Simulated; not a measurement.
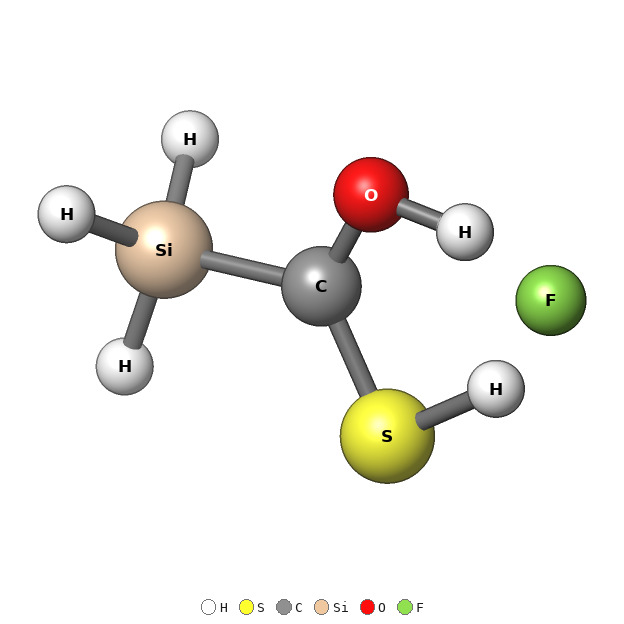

The geometry was computed by a saddle-point search with PBE0-D4/def2-TZVP. Method: RHF-CCSD(T), frozen core/def2-TZVPP.

### Estimate the T1 diagnostic.

0.018.

Run time: the CCSD(T)/def2-TZVPP run behind this (10 atoms in its input) took 3.1 min (wall time) on 4 threads of Arm Neoverse V1. The host was shared, and the program was a development build.
